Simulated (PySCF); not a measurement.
## Geometry relaxation, with input and output: C₆N₂O₄Ru

System: C₆N₂O₄Ru (cis-Ru(CN)2(CO)4), SMILES N#[C][Ru]([C]#N)(<-[C-]#[O+])(<-[C-]#[O+])(<-[C-]#[O+])<-[C-]#[O+].
Method: PBE0-D3(BJ)/def2-SVP geometry optimisation, gas phase (PySCF 2.14.0).

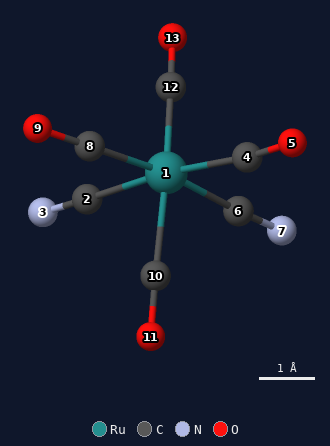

*The structure as given in the input (ball-and-stick view, seen at a tilt; atoms are numbered from 1 in the order of the input). Sticks mark near contacts.*

Bond lengths as drawn: C–N 1.12 to 1.18 Å, C–O 1.08 to 1.19 Å and C–Ru 1.82 to 2.01 Å.

### Summary

```json
{"quantity": "outcome", "value": "converged"}
{"quantity": "total energy", "value": "−732.819032 hartree"}
{"quantity": "dipole moment", "value": "7.86 D"}
{"quantity": "point group", "value": "C2v"}
{"quantity": "hardware", "value": "1 CPU thread, shared host"}
{"quantity": "wall time", "value": "4.4 min"}
{"quantity": "peak memory", "value": "0.95 GiB"}
```

### Remarks

The run takes a singlet; with an open-shell metal another spin state may lie lower.

### Input
```
{"job": {"xc": "PBE0", "basis": "def2-SVP", "d3": "d3bj", "grid": 1, "maxiter": 30, "shake": 0.03, "kind": "geom"}, "charge": 0, "multiplicity": 1}
Ru    -0.097360    -0.076420    -0.147230
C     -0.122530    -0.025480     1.865330
N     -0.139430    -0.027710     2.988650
C      0.079720     0.019460    -2.066640
O      0.096650     0.001680    -3.214070
C      1.860860     0.023360    -0.099050
N      3.043990     0.008060    -0.057330
C     -2.009460     0.007590    -0.049760
O     -3.188580     0.001650     0.140480
C      0.027850     1.874330     0.086360
O      0.221250     2.963510     0.307990
C      0.069350    -1.879260     0.052440
O      0.188330    -2.942890     0.215050
```

The first line tells a small driver script what to run in PySCF; the rest is the geometry in Å.

Launched with:
```bash
OMP_NUM_THREADS=1 python <driver script> task.json out
```

### The program's output
```
step   0  E = -732.78327447  max force = 0.144413
step   1  E = -732.81646972  max force = 0.024547
step   2  E = -732.81696635  max force = 0.013620
step   3  E = -732.81875157  max force = 0.005935
step   4  E = -732.81889435  max force = 0.003421
step   5  E = -732.81899175  max force = 0.003614
step   6  E = -732.81902450  max force = 0.000812
step   7  E = -732.81903113  max force = 0.000619
step   8  E = -732.81903203  max force = 0.000305
optimisation converged
```

### Trajectory as extended XYZ (Å, eV, eV/Å), 9 frames, from step=0 to step=8
```
13
Properties=species:S:1:pos:R:3:forces:R:3 step=0 energy=-19940.04855
Ru   -0.0974   -0.0764   -0.1472   -0.9582   4.4358  -0.2830
C    -0.1225   -0.0255    1.8653    0.1285  -0.4034  -4.5612
N    -0.1394   -0.0277    2.9886   -0.1114   0.0992   5.2850
C     0.0797    0.0195   -2.0666   -0.5596  -0.8506  -2.7005
O     0.0966    0.0017   -3.2141    0.2605   0.3078   1.8440
C     1.8609    0.0234   -0.0990    4.3725  -0.5308   0.4282
N     3.0440    0.0081   -0.0573   -2.5766   0.2016  -0.1768
C    -2.0095    0.0076   -0.0498   -7.0879  -0.9159   1.1958
O    -3.1886    0.0016    0.1405    6.0839   0.2973  -1.1347
C     0.0278    1.8743    0.0864    0.3916   1.0256   0.0398
O     0.2213    2.9635    0.3080   -0.1721  -0.1940  -0.0373
C     0.0693   -1.8793    0.0524   -0.6663   3.9534  -1.1208
O     0.1883   -2.9429    0.2150    0.8951  -7.4260   1.2216
13
Properties=species:S:1:pos:R:3:forces:R:3 step=1 energy=-19940.95184
Ru   -0.1183   -0.0297   -0.1557    0.3560   1.2623   0.3590
C    -0.0595   -0.0220    1.8932   -0.2451  -0.1374  -0.6405
N    -0.0339   -0.0324    3.0502    0.0047   0.0346   0.5039
C    -0.0129    0.0140   -2.1171   -0.1461  -0.3015  -0.1279
O     0.0050    0.0093   -3.2512    0.1194   0.1005   0.2180
C     1.9190    0.0326   -0.0083    0.0011  -0.2698  -0.1688
N     3.0777    0.0213    0.0733   -0.0266   0.0874  -0.0204
C    -2.0752   -0.0197   -0.0971   -0.6363  -0.2463   0.3783
O    -3.2055   -0.0255    0.0365    0.6461   0.0742  -0.2176
C     0.0503    1.9586    0.0693    0.0371  -0.4966  -0.1033
O     0.2461    3.0471    0.2842   -0.0774   0.0037  -0.0276
C     0.0543   -1.9524    0.0379   -0.1924   0.8975  -0.3387
O     0.1835   -3.0533    0.2073    0.1596  -1.0086   0.1856
13
Properties=species:S:1:pos:R:3:forces:R:3 step=2 energy=-19940.96535
Ru   -0.0955   -0.0074   -0.1255   -0.1121   0.4082  -0.1519
C    -0.2164   -0.0328    1.9140    0.4153   0.0047   0.3361
N    -0.2943   -0.0534    3.0751   -0.0708   0.0103  -0.2892
C     0.0735    0.0251   -2.0803   -0.3222  -0.1186   0.0848
O     0.1534    0.0351   -3.2088    0.1173   0.0337  -0.0791
C     1.9512   -0.0094   -0.1570   -0.3302   0.0004   0.4077
N     3.1098   -0.0388   -0.1818    0.2895   0.0197  -0.0899
C    -2.0509   -0.0021    0.0174    0.6504  -0.0959  -0.2132
O    -3.1668    0.0056    0.1710   -0.7004   0.0146   0.0587
C     0.0362    1.9610    0.0645    0.1768  -0.4499   0.0412
O     0.1978    3.0591    0.2572   -0.0641   0.1719  -0.0309
C     0.0930   -1.9429    0.0541   -0.0455  -0.2679  -0.0303
O     0.2395   -3.0513    0.2222   -0.0041   0.2688  -0.0440
13
Properties=species:S:1:pos:R:3:forces:R:3 step=3 energy=-19941.01393
Ru   -0.1060   -0.0046   -0.1311    0.0094   0.1794   0.0070
C    -0.1334   -0.0159    1.9102    0.1000  -0.0264   0.1892
N    -0.1666   -0.0268    3.0724   -0.0338   0.0097  -0.1744
C     0.0162    0.0116   -2.0872   -0.0826  -0.0135   0.0590
O     0.0829    0.0182   -3.2169    0.0565   0.0066  -0.0760
C     1.9367    0.0106   -0.0742   -0.0666  -0.0531   0.0687
N     3.0977   -0.0037   -0.0575    0.0289   0.0280  -0.0306
C    -2.0642   -0.0190   -0.0342    0.2454   0.0283   0.0246
O    -3.1880   -0.0199    0.0857   -0.2601  -0.0158  -0.0237
C     0.0548    1.9461    0.0704    0.0330  -0.1561  -0.0089
O     0.2234    3.0435    0.2642   -0.0270   0.1146  -0.0194
C     0.0676   -1.9412    0.0310    0.0030  -0.3052   0.0276
O     0.2096   -3.0511    0.1895   -0.0061   0.2035  -0.0431
13
Properties=species:S:1:pos:R:3:forces:R:3 step=4 energy=-19941.01782
Ru   -0.1066   -0.0010   -0.1243   -0.0280   0.0679  -0.0106
C    -0.1094   -0.0299    1.9175    0.0190   0.0378   0.0157
N    -0.1371   -0.0488    3.0786   -0.0190  -0.0033  -0.0252
C     0.0092    0.0223   -2.0814   -0.0144  -0.0326  -0.0044
O     0.0839    0.0352   -3.2113    0.0268   0.0054   0.0026
C     1.9330   -0.0033   -0.0539    0.0149   0.0075  -0.0034
N     3.0942   -0.0206   -0.0364   -0.0160   0.0129  -0.0162
C    -2.0661   -0.0080   -0.0373   -0.0582   0.0023   0.0675
O    -3.1942   -0.0074    0.0651    0.0624  -0.0087  -0.0425
C     0.0414    1.9489    0.0512    0.0681  -0.0556   0.0821
O     0.1937    3.0532    0.2226   -0.0317   0.0353  -0.0394
C     0.0703   -1.9421    0.0382   -0.0242  -0.1759  -0.0006
O     0.2183   -3.0506    0.1935    0.0004   0.1073  -0.0256
13
Properties=species:S:1:pos:R:3:forces:R:3 step=5 energy=-19941.02047
Ru   -0.1078   -0.0023   -0.1167   -0.0314  -0.0471   0.0007
C    -0.1050   -0.0141    1.9251   -0.0013  -0.0178  -0.0884
N    -0.1394   -0.0222    3.0854   -0.0082   0.0028   0.0771
C     0.0112    0.0123   -2.0743    0.0153   0.0215  -0.0421
O     0.1019    0.0234   -3.2033    0.0013  -0.0062   0.0518
C     1.9301    0.0052   -0.0550    0.0510  -0.0251  -0.0143
N     3.0917    0.0016   -0.0511   -0.0204   0.0103  -0.0068
C    -2.0680   -0.0132   -0.0317   -0.1720   0.0266   0.0349
O    -3.1985   -0.0177    0.0538    0.1858  -0.0069  -0.0242
C     0.0537    1.9410    0.0667   -0.0147   0.0895   0.0109
O     0.2003    3.0482    0.2294   -0.0064  -0.0607  -0.0186
C     0.0569   -1.9524    0.0267    0.0017   0.0159   0.0328
O     0.2036   -3.0621    0.1670   -0.0007  -0.0028  -0.0137
13
Properties=species:S:1:pos:R:3:forces:R:3 step=6 energy=-19941.02136
Ru   -0.1075   -0.0021   -0.1137   -0.0146  -0.0418  -0.0088
C    -0.1079   -0.0188    1.9274    0.0076  -0.0018  -0.0198
N    -0.1467   -0.0292    3.0879   -0.0053   0.0003   0.0214
C     0.0164    0.0149   -2.0705    0.0018   0.0096  -0.0079
O     0.1129    0.0272   -3.1987    0.0041  -0.0038   0.0065
C     1.9322    0.0012   -0.0603    0.0115  -0.0095   0.0031
N     3.0936   -0.0024   -0.0638   -0.0031   0.0060  -0.0069
C    -2.0672   -0.0092   -0.0272    0.0156   0.0097   0.0044
O    -3.1963   -0.0127    0.0559   -0.0112  -0.0030  -0.0031
C     0.0488    1.9425    0.0640   -0.0026   0.0383   0.0123
O     0.1906    3.0510    0.2198   -0.0020  -0.0193  -0.0086
C     0.0572   -1.9523    0.0314    0.0007   0.0161   0.0145
O     0.2046   -3.0621    0.1701   -0.0026  -0.0008  -0.0071
13
Properties=species:S:1:pos:R:3:forces:R:3 step=7 energy=-19941.02154
Ru   -0.1076   -0.0027   -0.1119   -0.0031  -0.0141  -0.0016
C    -0.1083   -0.0203    1.9293    0.0060   0.0003  -0.0041
N    -0.1494   -0.0311    3.0899   -0.0020   0.0002   0.0026
C     0.0198    0.0151   -2.0686   -0.0044   0.0017   0.0001
O     0.1206    0.0272   -3.1963    0.0036  -0.0015   0.0001
C     1.9330   -0.0006   -0.0630   -0.0027  -0.0045   0.0089
N     3.0944   -0.0025   -0.0719    0.0003   0.0035  -0.0052
C    -2.0670   -0.0074   -0.0257    0.0065  -0.0022  -0.0017
O    -3.1963   -0.0107    0.0551   -0.0028   0.0007  -0.0006
C     0.0468    1.9434    0.0644    0.0007   0.0051   0.0018
O     0.1864    3.0525    0.2166    0.0001  -0.0041  -0.0006
C     0.0558   -1.9526    0.0338   -0.0011   0.0318  -0.0003
O     0.2024   -3.0626    0.1704   -0.0010  -0.0169   0.0006
13
Properties=species:S:1:pos:R:3:forces:R:3 step=8 energy=-19941.02156
Ru   -0.1078   -0.0030   -0.1111    0.0035  -0.0058  -0.0006
C    -0.1078   -0.0208    1.9299    0.0011   0.0013   0.0056
N    -0.1495   -0.0315    3.0906    0.0000   0.0000  -0.0052
C     0.0209    0.0149   -2.0678   -0.0031  -0.0002   0.0006
O     0.1239    0.0265   -3.1952    0.0019  -0.0007  -0.0014
C     1.9328   -0.0004   -0.0630   -0.0039  -0.0038   0.0062
N     3.0941   -0.0005   -0.0744    0.0026   0.0022  -0.0031
C    -2.0670   -0.0074   -0.0260    0.0076  -0.0014  -0.0023
O    -3.1964   -0.0107    0.0533   -0.0086   0.0008   0.0008
C     0.0472    1.9434    0.0648   -0.0027  -0.0015  -0.0012
O     0.1868    3.0526    0.2158    0.0018   0.0021   0.0021
C     0.0541   -1.9524    0.0347    0.0013   0.0157  -0.0032
O     0.1993   -3.0627    0.1705   -0.0014  -0.0090   0.0018
```

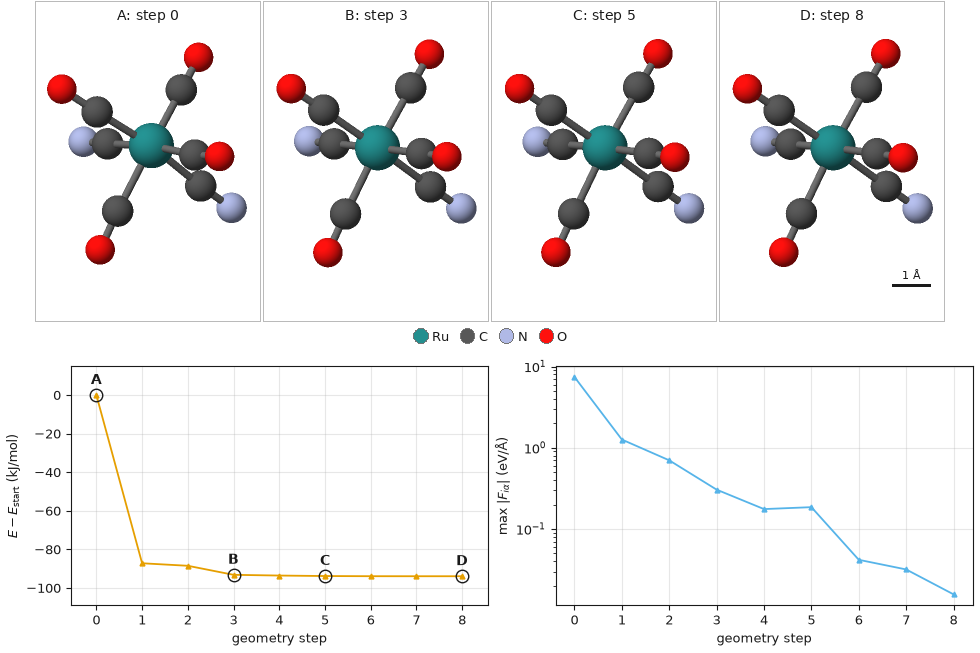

*Frames of the relaxation (ball-and-stick view, seen at a tilt) above the curves, on which the letters mark them (steps are counted from 0).*

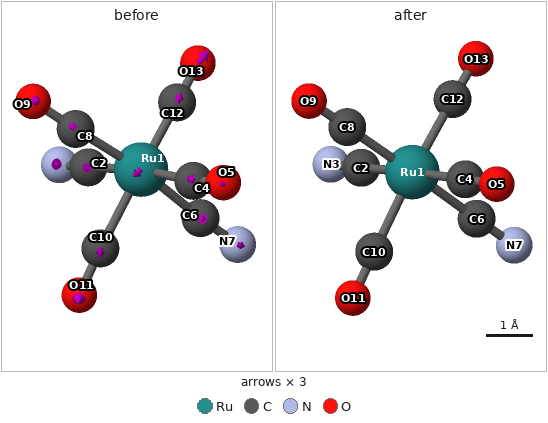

*Before (left) and after (right) the relaxation, at one scale (ball-and-stick view, seen at a tilt). The pink arrows give the displacements, magnified 3 times.*

The largest moves after the best rigid fit, 0.13 Å, are those of O11 and O13. By element the largest moves are O 0.13 Å, N 0.10 Å, Ru 0.08 Å, C 0.08 Å. Among the contacts that change: Ru1–C12 1.822 → 1.962 Å, Ru1–C6 1.961 → 2.041 Å, C8–O9 1.194 → 1.132 Å, C12–O13 1.083 → 1.128 Å. Among the angles that change: Ru1–C8–O9 173.2° → 178.5°, Ru1–C4–O5 174.2° → 178.5°, C4–Ru1–C12 98.6° → 94.5°. After 8 geometry steps the energy has fallen by 93.9 kJ/mol. The largest force component goes from 7.4 to 0.016 eV/Å. (Atoms are counted from 1 in the order of the input.)

Hardware used: one thread of Arm Neoverse V2. The machine was shared with other jobs.
